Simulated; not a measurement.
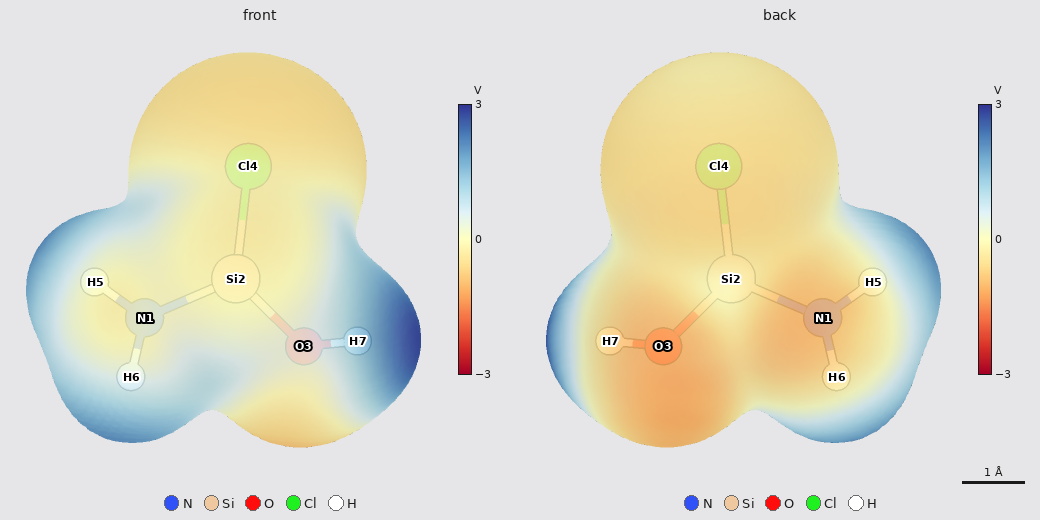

ClH₃NOSi (SMILES N[Si](O)Cl) (doublet). The electrostatic potential painted on the density surface at 0.002 e/bohr³, seen from the front and from behind; red is negative and blue positive.

Geometry: PBE0-D4/def2-TZVP.

These are results of UKS PBE0-D4/def2-TZVPP, not measurements.

```xyz
7

N    -0.4475    1.0698    0.3027
Si    0.4313   -0.1747   -0.4561
O     0.6006   -1.3333    0.6974
Cl   -0.6996   -0.7915   -2.0826
H    -0.8959    1.7867   -0.2435
H    -0.1761    1.3927    1.2178
H     1.2484   -2.0177    0.5186
```

Describe the electrostatic potential map.

Answer. The most negative region (about −1.2 V, or −28 kcal/mol for a unit charge) lies over O3, the most positive (about +2.8 V, or +65 kcal/mol for a unit charge) over H7. O3 is a likely acceptor of a hydrogen bond.

A run of the PBE0-D4/def2-TZVPP single point behind this (7 atoms in its input) took 4.5 s of wall time on 4 threads of Arm Neoverse V2. The host was shared with other jobs. The program was a development build.
